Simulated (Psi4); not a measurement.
# [GePH4]− (SMILES [PH2][GeH2-]) at CCSD/def2-TZVP

Aim: the vertical singlet–triplet gap of [GePH4]− at CCSD/def2-TZVP, from 2 runs. 

The calculation is run with Psi4 1.11.

1 further run of the same task is left out (set aside as unsound or not needed).

## (1) Starting point

[GePH4]−: 6 atoms, total charge -1, spin state singlet. As SMILES, `[PH2][GeH2-]`. The shape comes from GFN2-xTB, which is rough for such elements, and wasn't checked as a minimum. This is one conformer, not always the lowest.

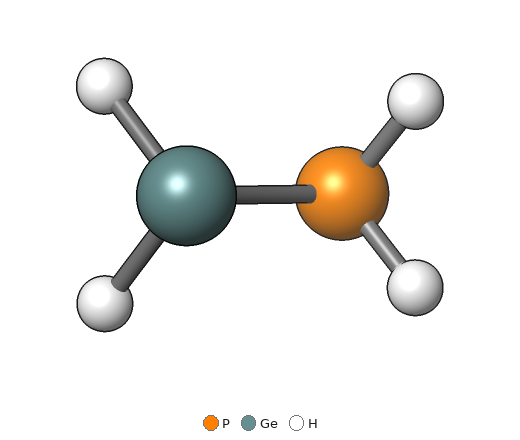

Viewed from a chosen angle; phosphorus orange, germanium teal, hydrogen white.

## (2) The energy at CCSD/def2-TZVP

File run.py:

```python
import psi4

psi4.set_memory('1600 MB')
psi4.set_num_threads(1)
psi4.set_output_file('geh4p.out', False)

mol = psi4.geometry("""
-1 1
P     -0.720450    -0.896490    -0.032470
Ge     0.869730     0.846830     0.028390
H     -0.086520    -1.653140     0.936400
H     -0.067380    -1.604580    -1.025200
H      0.009790     1.687950    -1.097840
H     -0.005170     1.619430     1.190720
symmetry c1
no_reorient
no_com
""")

psi4.set_options({
    'puream': True,
    'e_convergence': 1e-09,
    'd_convergence': 1e-08,
    'scf_type': 'pk',
    'num_frozen_docc': 14,
})

result, w = psi4.energy("ccsd/def2-TZVP", molecule=mol, return_wfn=True)
print(f'total energy {result:.8f} hartree = {result * 27.211386:.5f} eV')
```

Launch:

```sh
$ python run.py
```

geh4p.out:

```text
[...]
  Running in c1 symmetry.
[...]
  Nuclear repulsion =  158.212500119900142
[...]
  Multiplicity = 1
[...]
  Nalpha       = 26
  Nbeta        = 26
[...]
    Number of basis functions: 109
[...]
   @RHF iter   1: -2416.78440029915419   -2.78687e+00   2.64532e-02 DIIS/ADIIS
[...]
   @RHF iter  12: -2418.43147582994243   -3.18323e-11   8.67759e-09 DIIS
[...]
    Orbital Energies [Eh]
    ---------------------
    Doubly Occupied:
       1A   -404.984705     2A    -79.727254     3A    -51.892769
       4A    -45.979966     5A    -45.979793     6A    -45.979147
       7A     -7.275330     8A     -6.935410     9A     -5.169281
      10A     -5.168791    11A     -5.167911    12A     -4.910462
      13A     -4.909743    14A     -4.906775    15A     -1.384924
      16A     -1.384091    17A     -1.380665    18A     -1.380403
      19A     -1.377687    20A     -0.657362    21A     -0.446972
      22A     -0.339597    23A     -0.230355    24A     -0.205965
      25A     -0.177320    26A     -0.083136
[...]
  @RHF Final Energy: -2418.43147582994243
   => Energetics <=
    Nuclear Repulsion Energy =            158.2125001199001417
    One-Electron Energy =               -3697.2163206037571399
    Two-Electron Energy =                1120.5723446539150245
    Total Energy =                      -2418.4314758299419736
[...]
 Multipole Moments:
 ------------------------------------------------------------------------------------
     Multipole            Electronic (a.u.)      Nuclear  (a.u.)        Total (a.u.)
 ------------------------------------------------------------------------------------
 L = 1.  Multiply by 2.5417464519 to convert [e a0] to [Debye]
 Dipole X            :        -32.1940971           31.8897520           -0.3043451
 Dipole Y            :        -26.8635769           25.8908920           -0.9726849
 Dipole Z            :         -0.8298848            0.8040974           -0.0257875
 Magnitude           :                                                    1.0195131
[...]
      * MP2 total energy                      = -2418.850209291765623
[...]
      * CCSD total energy                     = -2418.885511678418425
```

The script printed:

```text
total energy -2418.88551168 hartree = -65821.22735 eV
```

Run time: 59 s. Hardware: 1 thread of Intel Xeon Platinum 8488C (Sapphire Rapids), shared host; peak memory 1 GiB.

## (3) The triplet, same level

File job.dat:

```
memory 1.6 GB

molecule {
  -1 3
  P
  Ge 1 R2
  H 1 R3 2 A3
  H 1 R4 3 A4 2 D4
  H 2 R5 1 A5 3 D5
  H 2 R6 5 A6 1 D6

  R2 = 2.360411
  R3 = 1.383147
  A3 = 94.42786
  R4 = 1.383259
  A4 = 90.36084
  D4 = 94.54467
  R5 = 1.647839
  A5 = 90.44692
  D5 = -178.33558
  R6 = 1.647232
  A6 = 88.03317
  D6 = -90.37363
  symmetry c1
}

set globals {
  reference uhf
  puream true
  e_convergence 1e-09
  d_convergence 1e-08
  scf_type pk
  num_frozen_docc 14
  maxiter 200
}

energy_value = energy("ccsd/def2-TZVP")
print_variables()
```

Launch:

```sh
$ psi4 job.dat job.out -n 1
```

job.out:

```text
[...]
  Running in c1 symmetry.
[...]
  Nuclear repulsion =  158.212505833964315
[...]
  Multiplicity = 3
[...]
  Nalpha       = 27
  Nbeta        = 25
[...]
    Number of basis functions: 109
[...]
   @UHF iter   1: -2416.47357325486246   -2.47605e+00   2.68770e-02 ADIIS/DIIS
[...]
   @UHF iter  21: -2418.30153995381988   -2.68301e-11   9.32552e-09 DIIS
[...]
   @S^2 Observed:                2.031470842E+00
[...]
    Orbital Energies [Eh]
    ---------------------
    Alpha Occupied:
       1A   -405.022214     2A    -79.729031     3A    -51.928462
       4A    -46.017030     5A    -46.015597     6A    -46.015418
       7A     -7.278354     8A     -6.974067     9A     -5.175438
      10A     -5.169799    11A     -5.168965    12A     -4.951372
      13A     -4.947061    14A     -4.946514    15A     -1.423946
      16A     -1.421974    17A     -1.419777    18A     -1.416925
      19A     -1.415506    20A     -0.672639    21A     -0.489053
      22A     -0.341529    23A     -0.255030    24A     -0.227886
      25A     -0.214480    26A     -0.164169    27A      0.058904
    Alpha Virtual:
[...]
  @UHF Final Energy: -2418.30153995381988
   => Energetics <=
    Nuclear Repulsion Energy =            158.2125058339643147
    One-Electron Energy =               -3695.9441734832903421
    Two-Electron Energy =                1119.4301276955059166
    Total Energy =                      -2418.3015399538198835
  UHF NO Occupations:
  HONO-2 :   25  A 1.9871427
  HONO-1 :   26  A 1.0000000
[...]
 Multipole Moments:
 ------------------------------------------------------------------------------------
     Multipole            Electronic (a.u.)      Nuclear  (a.u.)        Total (a.u.)
 ------------------------------------------------------------------------------------
 L = 1.  Multiply by 2.5417464519 to convert [e a0] to [Debye]
 Dipole X            :         -0.8277943            0.3155241           -0.5122703
 Dipole Y            :          0.7940360           -0.2932501            0.5007859
 Dipole Z            :          7.4620870           -7.1232441            0.3388429
 Magnitude           :                                                    0.7924783
[...]
      * MP2 total energy                      = -2418.705664591035656
[...]
      * CCSD total energy                     = -2418.742615831558396
[...]
```

Wall time 2.8 min (1 thread of Intel Xeon Platinum 8488C (Sapphire Rapids), shared host); peak memory 1 GiB.

## (4) Results

At CCSD/def2-TZVP, 14 core orbitals frozen:

| quantity | value |
| --- | --- |
| singlet: total energy | -2418.88551 Eh |
| singlet: HOMO energy (Hartree–Fock orbitals) | -2.26 eV |
| singlet: LUMO energy (Hartree–Fock orbitals) | 8.00 eV |
| singlet: HOMO–LUMO gap (to an unbound level, set by the basis) | 10.26 eV |
| singlet: correlation energy (14 core orbitals frozen) | -454.0 mEh |
| singlet: T1 diagnostic | 0.014 |
| triplet: total energy | -2418.74262 Eh |
| triplet: HOMO energy (Hartree–Fock orbitals) (highest over α and β) | 1.60 eV |
| triplet: LUMO energy (Hartree–Fock orbitals) (lowest over α and β) | 5.36 eV |
| triplet: correlation energy (14 core orbitals frozen) | -441.1 mEh |
| triplet: ⟨S²⟩ of the reference determinant | 2.031 |
| triplet: T1 diagnostic | 0.032 |
| vertical energy of the triplet above the singlet | 3.888 eV |

In words: At this shape the triplet lies 3.89 eV (375 kJ/mol) above the singlet. For an anion a state so high probably lies above electron detachment. The HOMO (triplet) lies at positive energy, 1.60 eV: the electron is unbound at this level or held by a compact basis; values depend on the basis.
